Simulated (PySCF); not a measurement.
# ClH6NSi2: runs on many settings, part 2 of 2

PySCF 2.14.0. Atoms count from 0.

## (5) Excited states and response: PBE0/pcSseg-0

What the job is given:

```
{"job": {"kind": "uv", "xc": "PBE0", "basis": "pcSseg-0", "nstates": 6, "ntriplets": 0, "tda": false, "scf": {"conv": 1e-11}}, "charge": 0, "multiplicity": 1}
N     -1.675628    -0.492681     0.316463
Si    -0.551756     0.684264    -0.252518
Si     1.517508    -0.336497    -0.226659
Cl     2.641103     0.339113     1.328709
H     -2.662168    -0.305951     0.235135
H     -1.495471    -0.976898     1.181222
H     -1.030502     0.983807    -1.605406
H     -0.575300     1.958189     0.493962
H      1.521600    -1.794320    -0.072914
H      2.319497    -0.054372    -1.420521
```

With the program's defaults for keys left out, this is: TDDFT PBE0/pcSseg-0, vertical, gas phase, core orbitals frozen in the response.

The program printed:

```text
final grid: 78824 points
cycle   1  E = -1095.7059184305  dE =  1.319e-01  |g| = 4.379e-01  |ddm| = 3.030e+00
cycle   2  E = -1095.6836030830  dE =  2.232e-02  |g| = 5.536e-01  |ddm| = 1.305e+00
cycle   3  E = -1095.7564305318  dE = -7.283e-02  |g| = 5.043e-02  |ddm| = 7.310e-01
cycle   4  E = -1095.7570281407  dE = -5.976e-04  |g| = 1.619e-02  |ddm| = 9.339e-02
cycle   5  E = -1095.7570972715  dE = -6.913e-05  |g| = 1.982e-03  |ddm| = 2.553e-02
cycle   6  E = -1095.7570984505  dE = -1.179e-06  |g| = 4.717e-04  |ddm| = 4.548e-03
cycle   7  E = -1095.7570985254  dE = -7.492e-08  |g| = 4.663e-05  |ddm| = 9.793e-04
cycle   8  E = -1095.7570985264  dE = -9.504e-10  |g| = 7.503e-06  |ddm| = 1.229e-04
cycle   9  E = -1095.7570985264  dE = -2.547e-11  |g| = 2.134e-06  |ddm| = 2.568e-05
cycle  10  E = -1095.7570985264  dE = -4.547e-12  |g| = 4.716e-07  |ddm| = 5.606e-06
converged SCF energy = -1095.7570985264

Static polarisability (au): isotropic 60.679, principal 52.613 57.674 71.748

Singlet excitations
state   eV       nm        f      main configurations
  1   5.4337    228.2   0.00173   H->L+1 0.93
  2   5.6804    218.3   0.02300   H->L 0.93
  3   6.6035    187.8   0.00487   H-1->L 0.97
  4   6.7754    183.0   0.00042   H-2->L 0.97
  5   7.0032    177.0   0.02475   H->L+2 0.87, H-1->L+1 0.09
  6   7.0573    175.7   0.07001   H-1->L+1 0.87, H->L+2 0.09
```

It took 6.4 s on 1 thread of Arm Neoverse V1, shared host; peak memory 0.37 GiB.

Frontier orbitals and where they lie:

```
orbital      eV                         atoms
 HOMO−3  -10.30   Cl3 39 %, Si1 21 %, H6 20 %
 HOMO−2   -8.75      Cl3 78 %, H9 9 %, H8 9 %
 HOMO−1   -8.48   Cl3 59 %, Si1 17 %, Si2 8 %
   HOMO   -7.20              N0 80 %, H7 11 %
   LUMO   -0.51  Si2 55 %, Cl3 19 %, Si1 10 %
 LUMO+1   -0.38   Si1 39 %, Si2 18 %, N0 13 %
 LUMO+2    1.14   Si1 43 %, Si2 42 %, Cl3 5 %
```

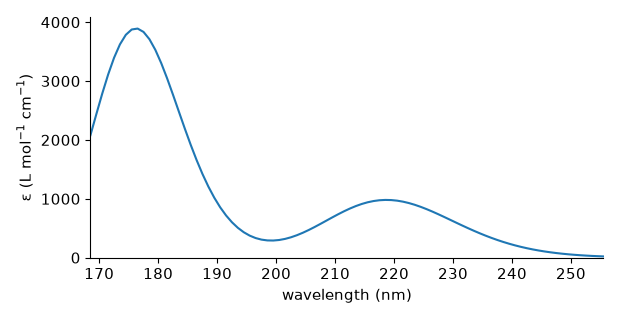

Absorption spectrum: each of the 6 states is a Gaussian band of 0.4 eV half-width at 1/e. Beyond the last state computed it falls off for lack of states.

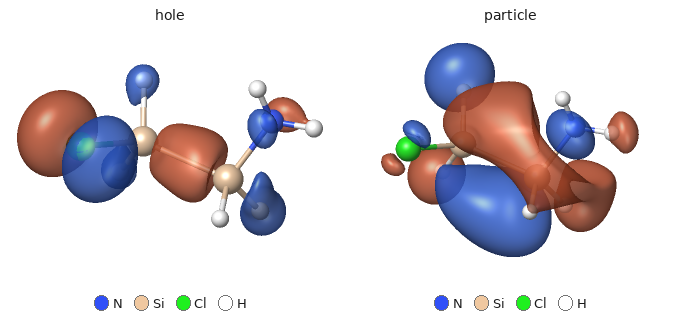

Leading natural transition orbitals of singlet state 6: the electron leaves the hole (left) for the particle orbital (right).

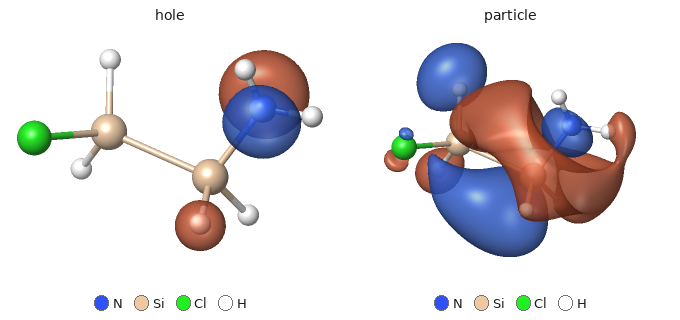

Leading natural transition orbitals of singlet state 1: the electron leaves the hole (left) for the particle orbital (right).

Further results of this job:

```
           property  computed
  dipole moment (D)      2.72
polarisability (Å³)      8.99
 HOMO–LUMO gap (eV)      6.68
      −ε(HOMO) (eV)      7.20
```

Orbitals, density, ELF and potential are computed afterwards from the orbital file.

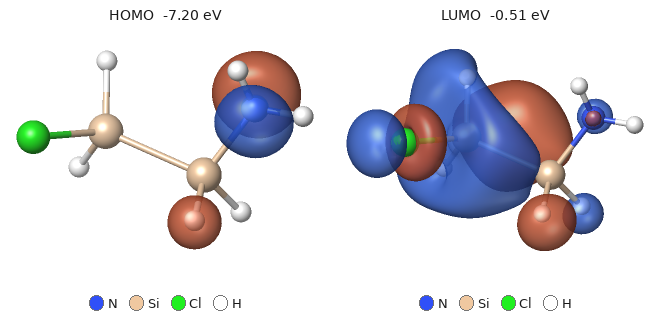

Frontier orbitals at PBE0/pcSseg-0; each surface holds 70 % of the orbital's density, blue and red mark the sign.

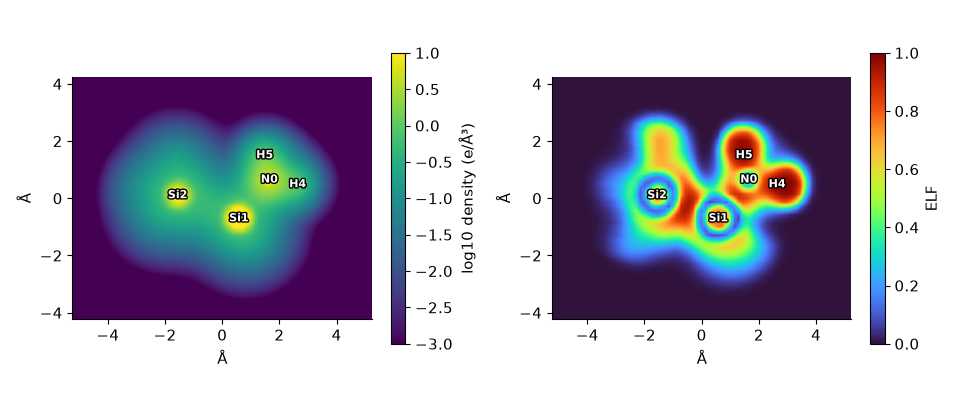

Density (left) and ELF (right) in a plane through or near 5 of the atoms.

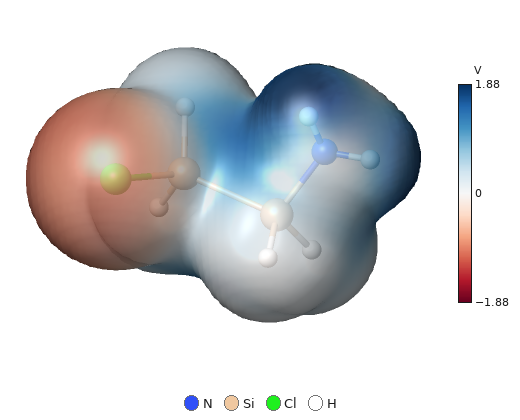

Electrostatic potential on the surface of density 0.002 e/bohr³; red is low, blue high. It runs from -1.33 V near N0 to 1.88 V near H4.

## (6) NMR shieldings: PW91/def2-SVPD

The job, as its differences from that of step 5:

```diff
@@ -1,2 +1,2 @@
-{"job": {"kind": "uv", "xc": "PBE0", "basis": "pcSseg-0", "nstates": 6, "ntriplets": 0, "tda": false, "scf": {"conv": 1e-11}}, "charge": 0, "multiplicity": 1}
+{"job": {"kind": "nmr", "xc": "PW91", "basis": "def2-SVPD", "pop": true, "scf": {"aux": "def2-qzvpp-jkfit"}}, "charge": 0, "multiplicity": 1}
 N     -1.675628    -0.492681     0.316463
```

Method: GIAO PW91/def2-SVPD NMR shielding, non-relativistic, gas phase.

The program printed:

```text
final grid: 78824 points
cycle   1  E = -1097.1095670215  dE =  1.559e-01  |g| = 5.286e-01  |ddm| = 3.868e+00
cycle   2  E = -1096.9035053008  dE =  2.061e-01  |g| = 1.051e+00  |ddm| = 1.802e+00
cycle   3  E = -1097.1726414788  dE = -2.691e-01  |g| = 1.014e-01  |ddm| = 1.285e+00
cycle   4  E = -1097.1755509351  dE = -2.909e-03  |g| = 3.756e-02  |ddm| = 2.189e-01
cycle   5  E = -1097.1759290708  dE = -3.781e-04  |g| = 1.178e-02  |ddm| = 7.280e-02
cycle   6  E = -1097.1759773451  dE = -4.827e-05  |g| = 2.482e-03  |ddm| = 2.066e-02
cycle   7  E = -1097.1759792979  dE = -1.953e-06  |g| = 5.215e-04  |ddm| = 5.150e-03
cycle   8  E = -1097.1759793908  dE = -9.291e-08  |g| = 1.046e-04  |ddm| = 1.109e-03
cycle   9  E = -1097.1759793945  dE = -3.718e-09  |g| = 2.863e-05  |ddm| = 2.414e-04
cycle  10  E = -1097.1759793948  dE = -2.815e-10  |g| = 6.620e-06  |ddm| = 6.707e-05
converged SCF energy = -1097.1759793948

GIAO shielding tensors (ppm)
atom      isotropic    diamagn.    paramagn.     s11        s22        s33       span
  0 N      269.752     289.960     -20.208    240.055    261.662    307.538     67.483
  1 Si     432.523     882.822    -450.299    397.727    418.289    481.552     83.826
  2 Si     409.701     880.091    -470.390    362.107    395.969    471.028    108.921
  3 Cl    1053.702    1146.126     -92.424    995.148   1077.667   1088.289     93.141
  4 H       31.855      30.631       1.224     24.119     28.048     43.398     19.279
  5 H       31.961      31.455       0.506     24.512     29.721     41.649     17.138
  6 H       26.482      28.752      -2.270     23.463     25.363     30.621      7.158
  7 H       26.003      29.037      -3.034     22.517     24.564     30.928      8.410
  8 H       26.114      28.033      -1.919     22.394     25.006     30.941      8.546
  9 H       26.110      27.166      -1.056     21.850     25.148     31.333      9.483
```

Wall time 14 s (1 thread of Arm Neoverse V1, shared host); peak memory 0.54 GiB.

In short: σ N0 269.8, Si2 409.7, Si1 432.5, Cl3 1054, H8 26.11, H6 26.24 ppm (means over like atoms).

## (7) Comparing the runs: NMR shifts

Shifts (ppm), means over like atoms, with basis size and wall time:

```
            run    H8    H6     H4    N0    Si2    Si1  functions  time
revPBE/IGLO-III  5.67  5.56  -0.20   1.3  -41.6  -51.7        227  22 s
 PW91/def2-SVPD  5.69  5.55  -0.11  -2.0  -41.7  -64.5        143  14 s
```

## (8) Results

What follows sums up all 2 parts.

| quantity | value |
| --- | --- |
| largest coupling of the table (wB97X-D/aug-pcSseg-1) | ¹J(Si,H) Si2–H8, -184.6 Hz |
| ¹H shifts against TMS (revPBE/IGLO-III, means over atoms taken as alike) | 5.67, 5.56, -0.20 ppm |
| ¹⁵N shifts against NH3 (revPBE/IGLO-III) | 1.3 ppm |
| ²⁹Si shifts against TMS (revPBE/IGLO-III) | -41.6, -51.7 ppm |
| shieldings of Cl (revPBE/IGLO-III) | Cl3 1027.2 ppm |
| lowest singlet (PBE0/pcSseg-0) | 5.43 eV (228 nm), f = 0.002 |
| brightest single state of those computed | state 6, 7.06 eV, f = 0.070 |
| surface potential, least and greatest | -1.33 V and 1.88 V |
| range of the shift of Si1 | -64.5 to -51.7 ppm |
| property runs in this session | 5, of which 0 failed and 1 gave unsound results |

In words: Single values in the summary come from the first run of each kind that ended normally (revPBE/IGLO-III; wB97X-D/aug-pcSseg-1; PBE0/pcSseg-0), which need not be the best level. Of the pairs tabulated at wB97X-D/aug-pcSseg-1, Si2–H8 (mean over like pairs) couples most strongly (-184.6 Hz; Fermi contact -184.8 Hz). Couplings across rotatable bonds belong to this one conformer; where others are populated, the observed values are averages, and the simulated multiplets take (2 J gauche + J anti)/3 across rotating chain bonds. The lowest singlet, at 5.43 eV, is HOMO→LUMO+1 0.93 and is weak; of the 6 states computed, the strongest absorption comes from state 6 at 7.06 eV (the last computed, so partners may be missing). The basis of PBE0/pcSseg-0 has no diffuse functions, so Rydberg states are missing and the high states are unreliable. At PBE0/pcSseg-0, counted by nearest atom on the grid, the HOMO lies on N0 65 %; H7 12 %, the LUMO on Si2 30 %; Cl3 17 %. Among the atoms with a shift in every run: Across the 2 runs the shift of Si1 moves most, between -64.5 (PW91/def2-SVPD) and -51.7 ppm (revPBE/IGLO-III). Couplings from bases without tight functions are rough.
